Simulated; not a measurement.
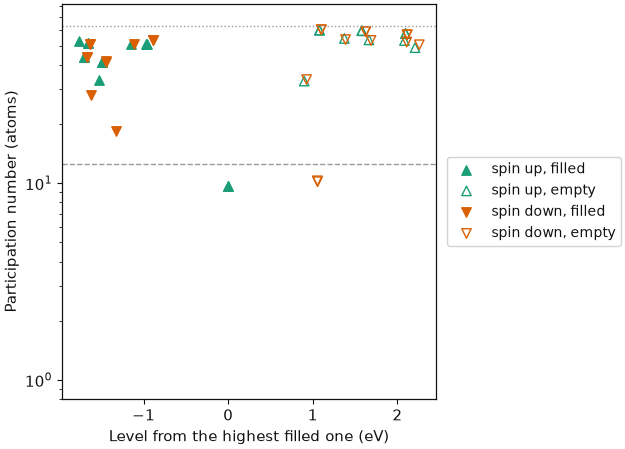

Levels near the gap of a 63-atom cell against the number of atoms over which each spreads (dotted: all atoms; dashed: a fifth of them). Host Si with N on a site of Si and a vacancy of Si.

The material is Si62N (defect cell), 63 atoms in the cell, cell charge −1 e.

DFT, HSE06, PAW, plane waves, one k point, (0.25, 0.25, 0.25), 420 eV cutoff, Fermi-Dirac smearing of 0.01 eV.

Which of these levels are localised (under the dashed line)?

Answer. 4 of the 48 levels shown spread over less than a fifth of the cell: 0.00 eV (spin up, filled, over about 10 atoms, mostly Si), 0.00 eV (spin up, filled, over about 10 atoms, mostly Si), 1.05 eV (spin down, empty, over about 10 atoms, mostly Si) and 1.06 eV (spin down, empty, over about 10 atoms, mostly Si).

How far apart are the highest filled and the lowest empty level?

Answer. The lowest empty level lies 0.90 eV above the highest filled one.

What is the spin state?

Answer. The cell's moment is 2.0 μB.

One k point in a finite cell, so levels carry errors of tenths of an eV.

Cost: the HSE06 single point behind this (63 atoms in its input) needed 8.6 min of wall time on 7 threads of Arm Neoverse V2. The host was shared, and the program was a development build.
